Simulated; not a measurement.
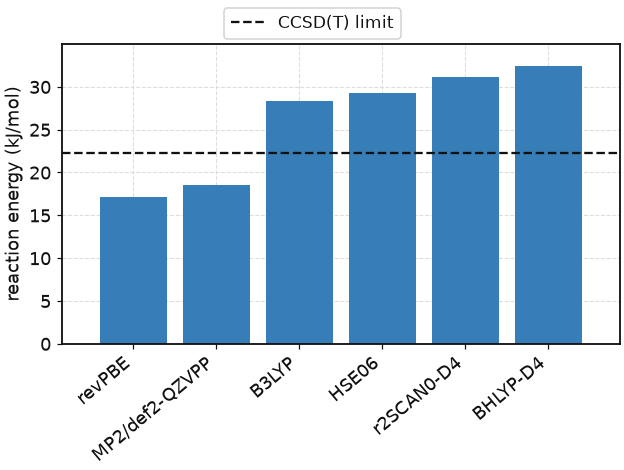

Electronic reaction energy of CH₆FNOSi (NC(F)O[SiH3]) + HI (I) → CH₄FIOSi (FC(I)O[SiH3]) + NH₃ (N) (SMILES in brackets) at several levels (functionals in def2-TZVPP unless a basis is named), isolated molecules at PBE0-D4 triple-zeta geometries, minima by their frequencies, no zero-point or thermal terms. The line is frozen-core CCSD(T) at the basis limit (MP2 extrapolated from triple and quadruple zeta, plus CCSD(T) less MP2 in a smaller set). No dispersion term is added to revPBE, B3LYP and HSE06. The distance of MP2/def2-QZVPP to the limit includes basis error. Core potentials past Kr. The limit lies 8.9 kJ/mol from CCSD(T)/def2-TZVPP, so the line itself is uncertain by a part of that.

Q: What do zero-point energy and temperature add?

A: Zero-point change 4.0 kJ/mol; at 298.15 K and 1 bar the CCSD(T) limit plus thermal terms gives an enthalpy of reaction of 27.9 and a free energy of 24.8 kJ/mol (harmonic PBE0-D4 modes, ideal gas).

Q: Give the values.

A:
| level | kJ/mol | less CCSD(T) limit |
| --- | --- | --- |
| revPBE | 17.2 | −5.1 |
| MP2/def2-QZVPP | 18.6 | −3.7 |
| B3LYP | 28.4 | 6.1 |
| HSE06 | 29.3 | 7.0 |
| r2SCAN0-D4 | 31.1 | 8.8 |
| BHLYP-D4 | 32.4 | 10.1 |
| CCSD(T) limit | 22.3 | 0.0 |

Note: outer-core shells are correlated without core-valence functions, which makes the correlated values less sure; spin-orbit coupling is left out, and with I it can shift these values; one conformer of each flexible molecule.
